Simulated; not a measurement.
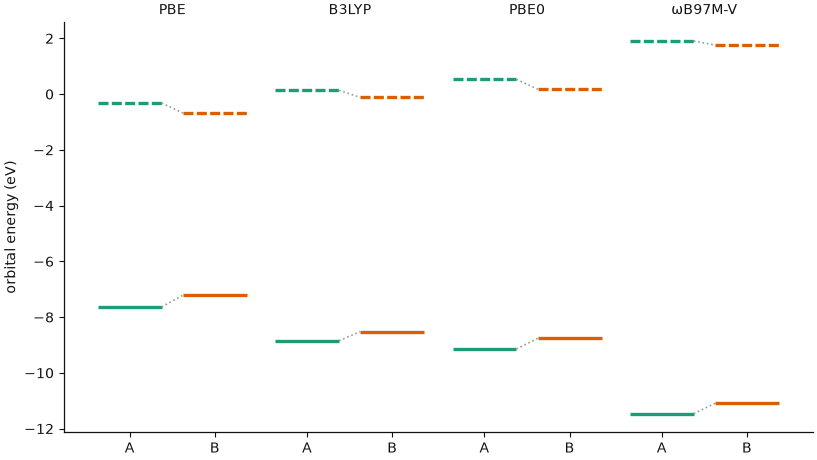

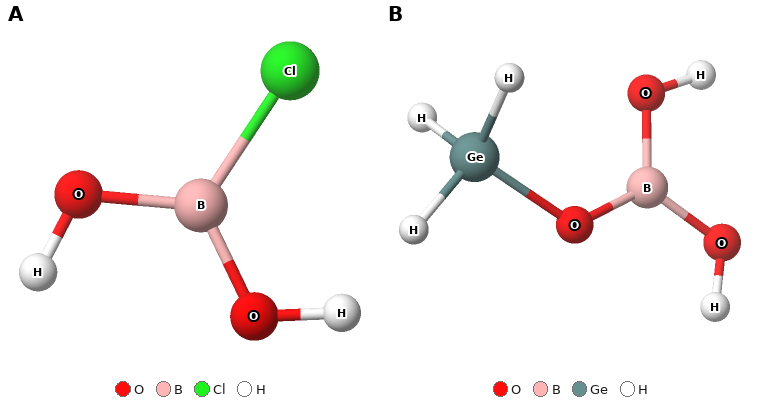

One change: A, BH₂O₂Cl (SMILES OB(O)Cl), becomes B, BGeH₅O₃ (SMILES OB(O)[O][GeH3]). Cl on B is replaced by GeH₃O (bound through O). HOMO (solid) and LUMO (dashed) computed in def2-TZVPP at PBE0-D4/def2-TZVP geometries, both minima by their frequencies, gas phase. Empty levels above zero depend strongly on the basis.

**What does the change do to HOMO and LUMO?**

PBE: the HOMO rises by 0.42 eV, the LUMO falls by 0.36 eV, and the separation goes from 7.32 to 6.53 eV. B3LYP: the HOMO rises by 0.33 eV, the LUMO falls by 0.25 eV, and the separation goes from 8.98 to 8.40 eV. PBE0: the HOMO rises by 0.38 eV, the LUMO falls by 0.35 eV, and the separation goes from 9.67 to 8.94 eV. ωB97M-V: the HOMO rises by 0.37 eV, the LUMO falls by 0.15 eV, and the separation goes from 13.37 to 12.85 eV.

**Do the functionals agree on the effect?**

They agree on the direction for both levels; the HOMO shift lies between 0.33 and 0.42 eV and the LUMO shift between −0.36 and −0.15 eV, while the separations themselves differ by up to 6.3 eV between functionals.

Caveats: one conformer of each flexible molecule.
